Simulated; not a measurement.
For Sn in [Kr] 4d10 5s2 5p2, the spin moment of the 5p shell is fixed at a series of values. All numbers are computed, not measured: scalar-relativistic Kohn-Sham, PBE, spin-polarised, spherical densities, finite nucleus (the in-house radial solver). Wanted, and plotted below: the energy and the exchange splitting.

The energy falls with the moment, to −0.638 eV at M = 2 μB, the largest moment run, in line with Hund's first rule (at fractional spins the functional's fractional-spin error adds to the fall). A fit E = −I M²/4 gives an exchange integral I of about 0.64 eV, and the exchange splitting grows nearly in proportion to M, to 1.30 eV (0.65 eV per μB).

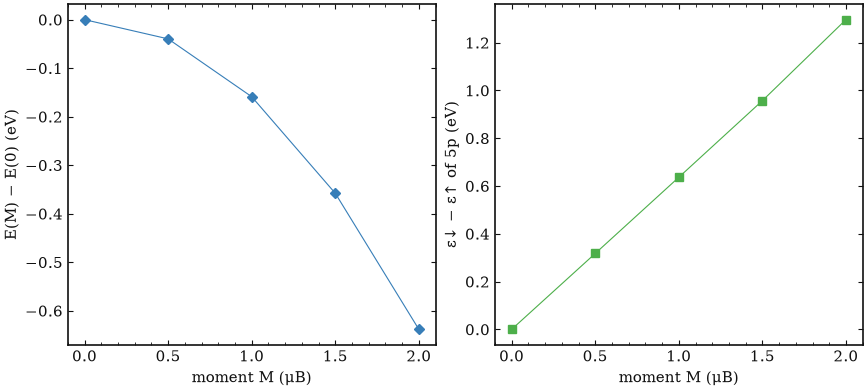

Run times: 5 timed runs behind this took 0.21 to 0.22 s of wall time each (median 0.21 s), on one thread (processor not recorded).
